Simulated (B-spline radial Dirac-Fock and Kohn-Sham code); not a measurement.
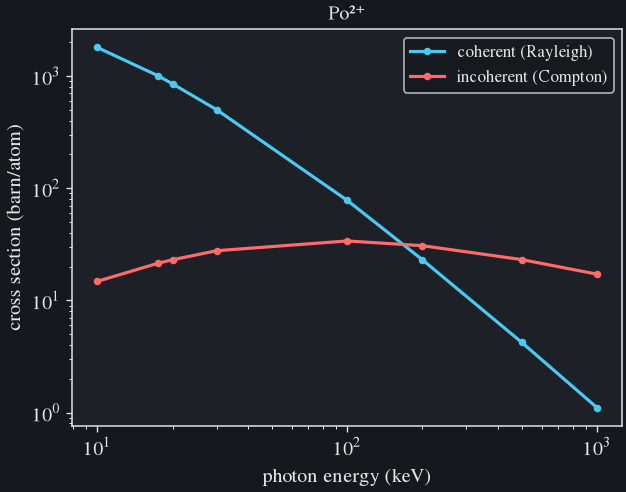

Figure. Coherent and incoherent photon scattering cross sections against photon energy, computed at the marked points and joined by straight lines. The figure is for polonium in charge state +2 (Po²⁺) ([Xe] 4f14 5d10 6s1 6p3), which is not the ground configuration. Level of theory: Thomson × f² and Klein–Nishina × S on Dirac–Fock densities, without anomalous dispersion; calculated with a B-spline radial atomic code.

Summarise the result.

Coherent scattering falls from 1800 b at 10.0 keV to 1.11 b at 1.00 MeV. Incoherent scattering is largest at 100 keV among the points computed (33.9 b), and it overtakes the coherent part between 100 keV and 200 keV.
